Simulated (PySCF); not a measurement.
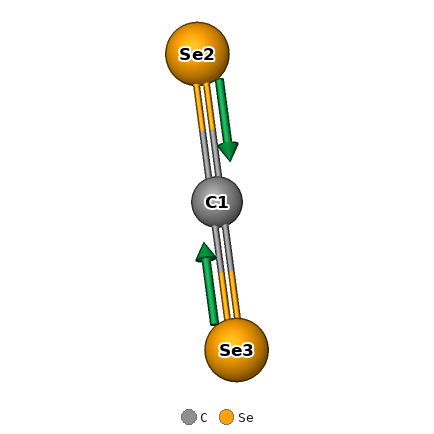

The arrows show one normal mode. Harmonic vibrations computed with RKS-based PBE0, C def2-TZVP, Se def2-TZVP; non-relativistic; density fitting (PySCF 2.14.0) at a stationary point of the same level.

### Describe the motion.

Mostly in-phase stretching of 2 C–Se bonds.

### Estimate its harmonic wavenumber.

389 cm⁻¹, symmetry σg+ in D∞h, infrared intensity 0.0 km/mol; it is mode 3 of 4 counted from the lowest.

Time and hardware: the PySCF run behind this (3 atoms in its input) took 16 s on 4 threads of Arm Neoverse V2. The host was shared, so the time is rough.
